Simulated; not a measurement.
**Single-point calculation of CF$_{2}$NSi (charge +1)**

The run: single-point calculation of CF$_{2}$NSi, charge +1. Method and program: BLYP/def2-SVP, RKS.

The geometry was optimised with B3LYP/def2-SVP.

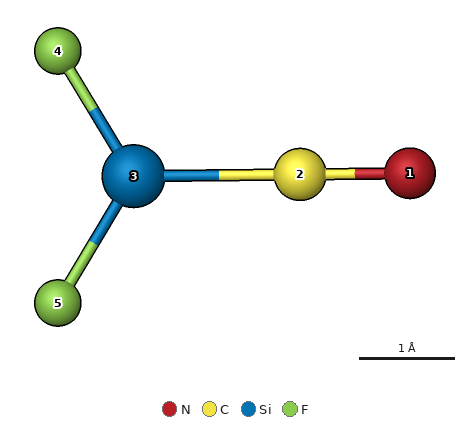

*The structure (ball-and-stick view, seen on its broad side; atoms are numbered from 1 in the order of the input).*

**Input**
```yaml
crystal:
  periodic: [false, false, false]
  atoms:
    - {symbol: "N", position_ang: [1.528316, -1.162100, 1.304594]}
    - {symbol: C, position_ang: [0.763265, -0.584048, 0.643651]}
    - {symbol: Si, position_ang: [-0.396233, 0.292207, -0.359355]}
    - {symbol: F, position_ang: [-1.640309, -0.422538, -0.957803]}
    - {symbol: F, position_ang: [-0.205239, 1.802880, -0.672588]}
basis:
  gaussian:
    orbitals: def2-SVP
total_charge: 1
hamiltonian:
  xc: {name: BLYP}
```

Launched with:
```bash
dft run molecule.yaml --threads 1 --pin off --max-ram 3480MiB --events-out events.jsonl --progress --plain --runs-dir runs
```

**What the program printed**
```
Functional definition: BLYP
  name "BLYP"
  parameter beta = 0.0042
  parameter a = 0.04918
  parameter b = 0.132
  parameter c = 0.2533
  parameter d = 0.349
  exchange = b88_x(beta = beta)
  correlation = lyp_c(a = a, b = b, c = c, d = d)
822 factors; their error is unknown
mean field evaluation 1: about -15804.8735 eV, gradient 9.4e1 eV
mean field evaluation 2: about -15694.4172 eV, gradient 2.4e2 eV
mean field evaluation 4: about -15819.6273 eV, gradient 2.6e1 eV
mean field evaluation 8: about -15820.9615 eV, gradient 9.1e-2 eV
mean field evaluation 16: about -15820.9007 eV, gradient 5.2e-6 eV
mean field -15820.90065088 eV, -581.4073751283 hartree, gradient 5.2e-6 eV, S^2 0.000000; 0 other end points of the search recorded, 0 dependent functions left out
reference -15820.90088143 eV, -581.4073836008 hartree; 22, 22 occupied and 52, 52 virtual orbitals, 822 factors
Total energy: -15820.90088143 eV, -581.4073836008 hartree
```

**Key numbers**

| quantity | value |
| --- | --- |
| outcome | converged |
| total energy | −581.407384 hartree |
| basis functions | 74 |
| SCF solution under orbital rotations | stable |
| hardware | 1 thread of Arm Neoverse V2, 24 GiB of memory available, shared host |
| wall time | 1 s |
| peak memory | 0.094 GiB |
